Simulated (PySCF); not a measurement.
C₆H₇F₃OS

Input

```
{"job": {"kind": "nmr", "xc": "PBE0", "basis": "pcSseg-1"}, "charge": 0, "multiplicity": 1}
O     -0.649447     1.419560     1.938546
C     -0.690481     1.011396     0.811012
C     -1.837373     0.184759     0.270630
C     -1.372682    -1.175499    -0.236132
S     -0.190444    -1.009684    -1.610181
C      1.035997     0.086218    -0.822675
C      1.893472    -0.657680     0.197192
F      2.447374    -1.760979    -0.317664
F      2.908207     0.117052     0.616572
F      1.229412    -1.038073     1.294786
C      0.394372     1.330567    -0.208268
H     -2.570219     0.040985     1.066957
H     -2.305466     0.735494    -0.548747
H     -2.207804    -1.737284    -0.653206
H     -0.914839    -1.760771     0.559704
H      1.716296     0.370014    -1.632242
H     -0.058589     1.912420    -1.013739
H      1.163454     1.937823     0.275797
```

Launched as:

```sh
OMP_NUM_THREADS=1 python probes_run.py task.json out
```

Geometry: GFN2-xTB.

The calculation used PBE0/pcSseg-1, SCF density, gas phase, non-relativistic (PySCF 2.14.0).

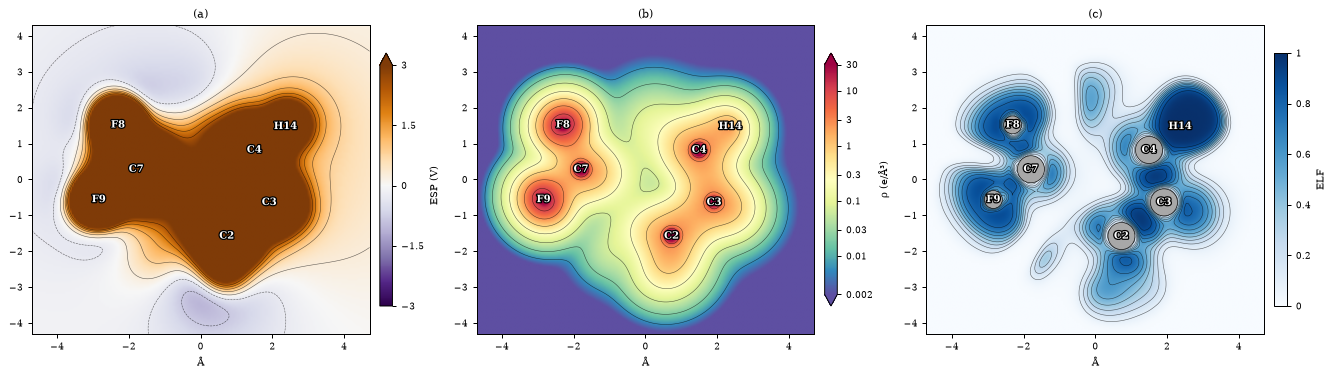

Figure 1. (a) electrostatic potential; (b) total electron density; (c) electron localisation function on the plane of atoms F8, C7 and F9. Grey discs cover the atomic cores in the ELF map.

Q: What do the fields say about this system?

A:
- The section cuts through C, F and H sites.
- C–F (1.34 Å): ρ at the midpoint is about 2.4 e/Å³; the ELF peaks at about 0.85 between the atoms (a shared but strongly polarised pair).
- C–C (1.51 Å): the density is about 1.7 e/Å³ at the midpoint; the ELF peaks at about 0.95 between the atoms (a covalent bond).
- C–H (1.09 Å): the density is about 2 e/Å³ at the midpoint; the ELF climbs to about 1 towards the hydrogen, as it does in any bond to H; a covalent bond by its length.
- The ELF also peaks beside F9 and F8, away from the bonds: lone-pair regions.
- In this plane, outside the dense part of the molecule, the potential is most negative (−1.0 V) near O1, which lies off the plane.

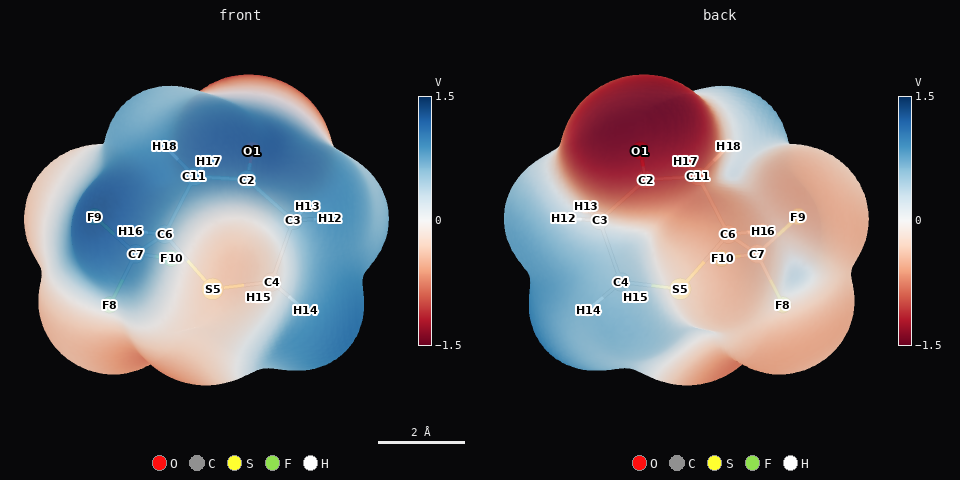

Figure 2. The electrostatic potential painted on the density surface at 0.001 e/bohr³, seen from the front and from behind; the colour scale runs from red (negative) to blue (positive).

Q: Where is the surface potential most negative and most positive?

A: The most negative region (about −1.4 V, or −32 kcal/mol for a unit charge) lies over O1, the most positive (about +1.2 V, or +28 kcal/mol for a unit charge) over H16. O1 is a likely acceptor of a hydrogen bond.

Q: What dipole moment does the calculation give?

A: Its dipole moment is 3.05 D.

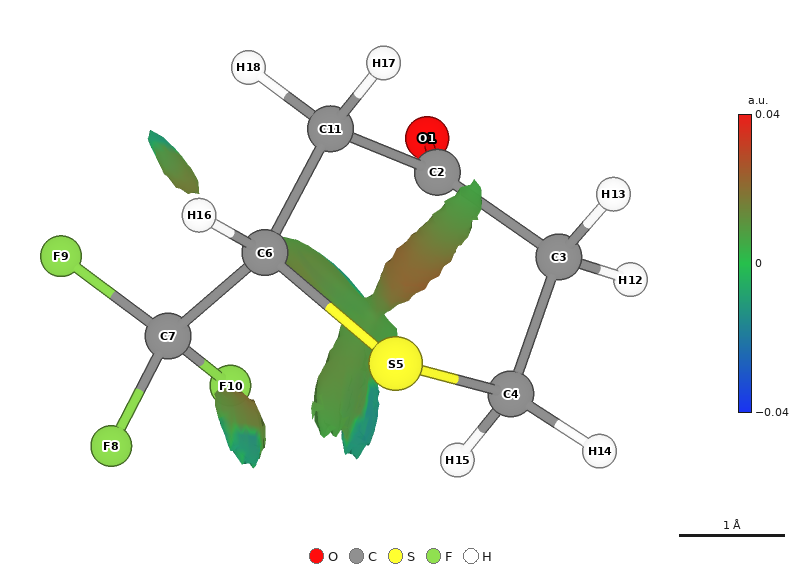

Figure 3. Non-covalent interaction (NCI) plot: the surface where the reduced density gradient is 0.6, for densities under 0.05 a.u., coloured by sign(λ₂)ρ; seen at a tilt.

Q: Which non-covalent interactions does the plot reveal?

A:
- Between S5 on one side and F8 and C7 on the other: a weak contact, attractive (blue-green) on one side and crowded (olive to red) on the other
- Between H15 and C4 on one side and F10 on the other: a weak contact (green)
- Near H18, F9 and C11: mostly steric crowding (olive to red)

The PBE0/pcSseg-1 NMR shielding run behind this (18 atoms in its input) took 61 s of wall time on one thread of Arm Neoverse V1, with a peak memory of 1.1 GiB. The host was shared with other jobs, which can slow a run.
